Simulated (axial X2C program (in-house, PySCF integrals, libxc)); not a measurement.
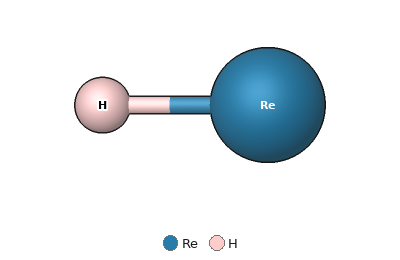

Figure 1. The molecule at the reference distance of 1.744 Å.

Run report: ReH⁻, relativistic diatomic calculation

System: ReH⁻, single determinant with M_S = 5/2 and |Λ| = 0.
Method: HF, spin-free X2C-1e, Re dyall-acv3z, H dyall-av3z (cores contracted) (axial X2C program (in-house, PySCF integrals, libxc)).

**The input**
```
{"zs": [75, 1], "q": -1, "bas": ["dyall-acv3z", "dyall-av3z"], "levels": ["PBE0", "HF", "PW91"], "cc": true, "r0": 1.63, "thr": -2.0, "nmax": 90, "npts": 10, "nst": 2, "ntry": 6}
```

The line is the task of a batch: nuclear charges, charge, bases, the levels to run, a first guess of the distance and further settings. This report covers HF without spin-orbit coupling. The log is that of the reference distance 1.744 Å.

Hardware: 1 thread of Arm Neoverse V1, 24 GiB of memory available, shared host.

The run was one of a batch that the task file lists, launched with:
```bash
python <driver script> task.json out
```

**The program's output**
```
spin-free X2C-1e  HF
basis functions 220  fitting functions 1060  grid points 5070
iter        total energy     max residual
   1     -16688.932023468     1.09e+00
   2     -16688.973808190     2.10e-02
   3     -16688.977813300     1.49e-01
   4     -16688.981047537     5.97e-02
   5     -16688.982788547     2.21e-02
   6     -16688.983774734     3.98e-02
   7     -16688.984437785     2.61e-02
   8     -16688.984801030     1.83e-03
   9     -16688.984928049     8.30e-03
  10     -16688.984973997     5.58e-03
  11     -16688.984987257     6.51e-04
  12     -16688.984991582     1.31e-03
  13     -16688.984993400     1.05e-03
  14     -16688.984994035     1.95e-04
  15     -16688.984994274     2.22e-04
  16     -16688.984994432     2.98e-04
  17     -16688.984994518     1.41e-04
  18     -16688.984994548     1.16e-05
  19     -16688.984994555     4.14e-05
  20     -16688.984994557     2.20e-05
  21     -16688.984994558     2.80e-06
converged
one-electron -22960.12632560  Coulomb 6580.44138046  exact exchange -332.05709690  xc functional 0.00000000  nuclear repulsion 22.75704749
correlated 9  virtual 281  natural virtual 89  E(MP2) -0.150899553  MP2 remainder -0.007461403
iter   CCSD correlation   residual
   1     -0.154397506   1.86e-01
   2     -0.166589311   1.10e-01
   3     -0.172319915   6.58e-02
   4     -0.172602970   2.67e-02
   5     -0.173785813   1.35e-02
   6     -0.173791679   6.60e-03
   7     -0.173886789   2.88e-03
   8     -0.173905870   1.13e-03
   9     -0.173907654   4.34e-04
  10     -0.173914401   1.63e-04
  11     -0.173914246   4.95e-05
  12     -0.173914678   1.76e-05
  13     -0.173914418   7.29e-06
  14     -0.173914342   3.18e-06
  15     -0.173914323   1.35e-06
(T) -0.007132799506434745  T1 0.1592  D1 0.4627  max T2 0.081
```

**The points of the curve**

| R (Å) | E (hartree) | dipole (D; origin at the first atom, positive when the second is positive) | highest filled (eV) | lowest empty (eV) |
| --- | --- | --- | --- | --- |
| 1.639 | −16688.978670 | 2.17 | −0.05 | 2.08 |
| 1.692 | −16688.982511 | 2.38 | −0.03 | 2.08 |
| 1.744 | −16688.984995 | 2.54 | −0.03 | 2.08 |
| 1.805 | −16688.986507 | 2.64 | −0.03 | 2.09 |
| 1.866 | −16688.986841 | 2.60 | −0.05 | 2.09 |

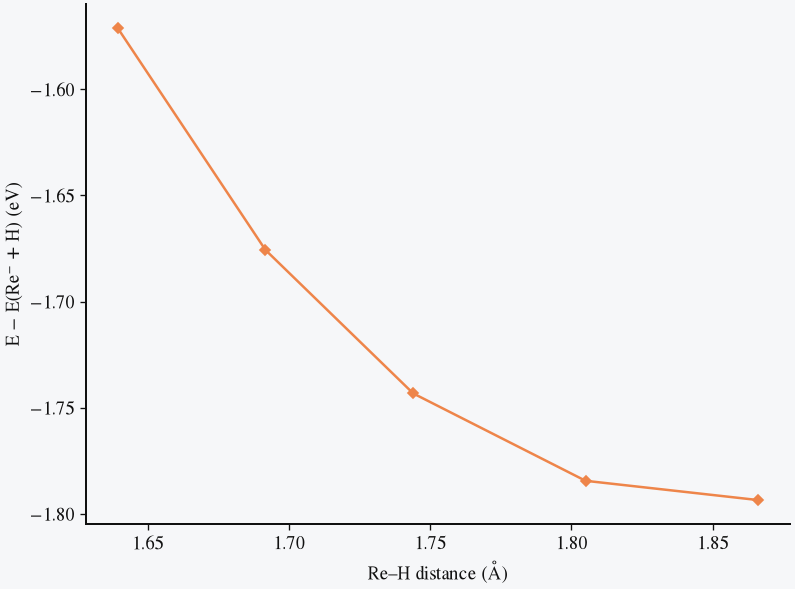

Figure 2. Energy at 5 bond lengths, for one set of occupations held fixed; the line joins the points. The lowest point is at 1.87 Å, the end of the range, so no minimum is bracketed. The lowest point lies 1.79 eV below Re⁻ + H.

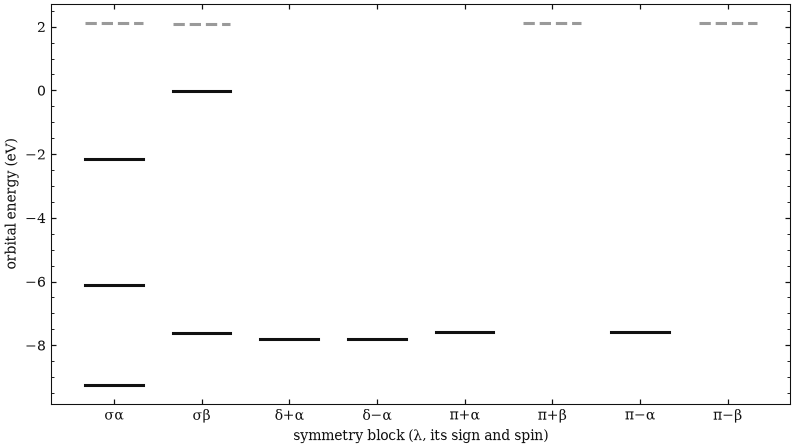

Figure 3. Orbital energies near the frontier at 1.74 Å, filled (solid) and empty (dashed); a label such as π−α means λ = −1 and α spin. The highest filled orbital (σβ; 66 % Re s, 12 % H s) lies at −0.03 eV, the lowest empty one (σβ; 93 % Re p, 5 % Re s) at 2.08 eV.

**Key numbers**

- outcome: converged
- largest ⟨S²⟩ along the curve: 9.20
- wall time: 8.9 s
- peak memory: 0.64 GiB

**Notes**

Hartree–Fock lacks correlation, so it usually binds too weakly. Caveats: 5 of the 10 points asked for were kept.
